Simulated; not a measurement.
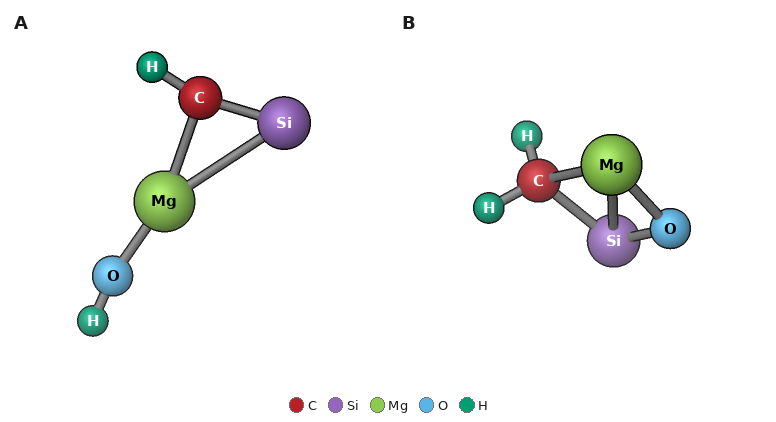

2 stationary structures of one formula. Geometries: PBE0-D4/def2-TZVP. Electronic energies: B3LYP-D4/def2-TZVPP, without zero-point energy. No frequency run is at hand to confirm each as a minimum.

Rank them by energy, lowest first.

Answer. B is lowest (Cs); A lies 19.8 kcal/mol above it.

Give E(B) − E(A) in kcal/mol at these levels too: ωB97M-V/def2-TZVPP; RHF-CCSD(T) (frozen core)/def2-TZVPP; PBE0-D4/def2-TZVPP; PBE-D4/def2-TZVPP; B3LYP-D4/def2-TZVPP; PBE0-D4/def2-TZVP; r2SCAN-D4/def2-TZVPP.

| level | E(B) − E(A) (kcal/mol) |
| --- | --- |
| ωB97M-V/def2-TZVPP | −17.1 |
| RHF-CCSD(T) (frozen core)/def2-TZVPP | −15.5 |
| PBE0-D4/def2-TZVPP | −20.1 |
| PBE-D4/def2-TZVPP | −22.6 |
| B3LYP-D4/def2-TZVPP | −19.8 |
| PBE0-D4/def2-TZVP | −20.9 |
| r2SCAN-D4/def2-TZVPP | −19.8 |

Time and hardware: 14 timed runs behind this (inputs of 6 atoms) needed 1.9 to 78 s of wall time each (median 4.3 s), on 2 threads of Arm Neoverse V1. The hosts were shared, and the program was a development build.
